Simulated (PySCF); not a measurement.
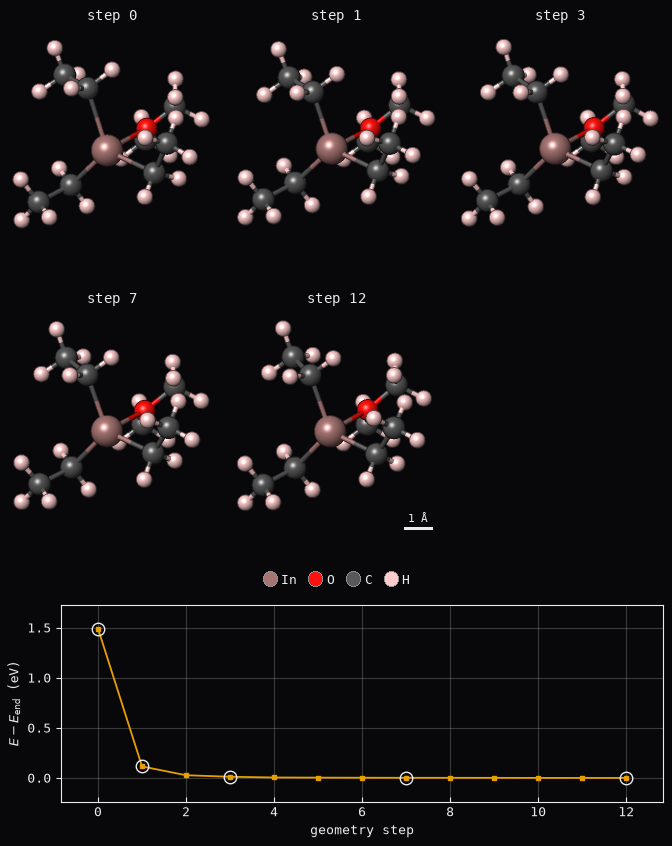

Frames of a relaxation of C8H21InO, marked on the history of the run. Style: ball-and-stick. Shown from a free direction.

The start comes from GFN2-xTB. Its atoms were then displaced at random by about 0.03 Å.

These are results of PySCF 2.14.0, density-fitted response routines, PBE0-D3(BJ)/def2-SVP geometry optimisation, gas phase, not measurements. 

Q: Describe the path.

A: The atom that moves furthest after the best rigid fit is an H atom (0.40 Å). Largest moves by element: H 0.40 Å, C 0.24 Å, O 0.17 Å, In 0.09 Å. Near-neighbour distances that change, for instance: C–In 2.402 → 2.196 Å, In–O 2.544 → 2.434 Å, C–O 1.301 → 1.404 Å, C–C 1.616 → 1.524 Å. Among the angles between lasting bonds that change: C–C–H 105.9° → 112.9°, O–C–H 117.7° → 110.9°, H–C–H 111.0° → 105.3°. After 12 geometry steps the energy has fallen by 1.491 eV. The run took 11 min on 2 threads of Intel(R) Xeon(R) Platinum 8259CL CPU @ 2.50GHz, on a shared host. From step 0 to 1: an H atom moves most (0.18 Å), energy −1.376 eV. From step 1 to 3: an H atom moves most (0.11 Å), energy −0.103 eV. From step 3 to 7: an H atom moves most (0.15 Å), energy −0.010 eV. From step 7 to 12: H atoms move most (0.21 Å), energy −0.001 eV.
